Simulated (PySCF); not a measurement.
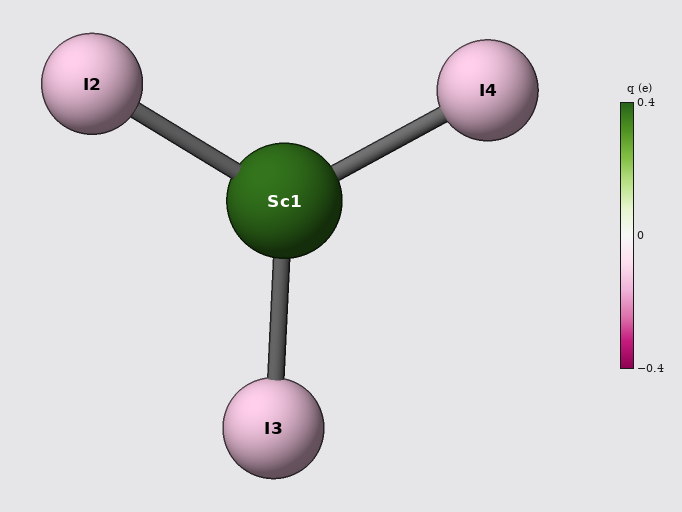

Atoms are coloured by their Mulliken charges. The species is neutral and a spin singlet. The geometry was computed by an optimisation with PBE0/def2-SVP with core potentials. Properties computed with RKS-based PBE0, Sc def2-SVP, I def2-SVP with ECP28; scalar-relativistic core potentials; density fitting (PySCF 2.14.0).

List the Mulliken charges.

```tsv
atom	value (e)
Sc1	0.38
I2	−0.13
I3	−0.13
I4	−0.13
```

Mulliken values depend strongly on the basis set and can even reverse the polarity of a bond. The search tried a few shapes and spins; others may lie lower.

Timing: the PySCF run behind this (4 atoms in its input) took 35 s (wall time) on 4 threads (processor not recorded).
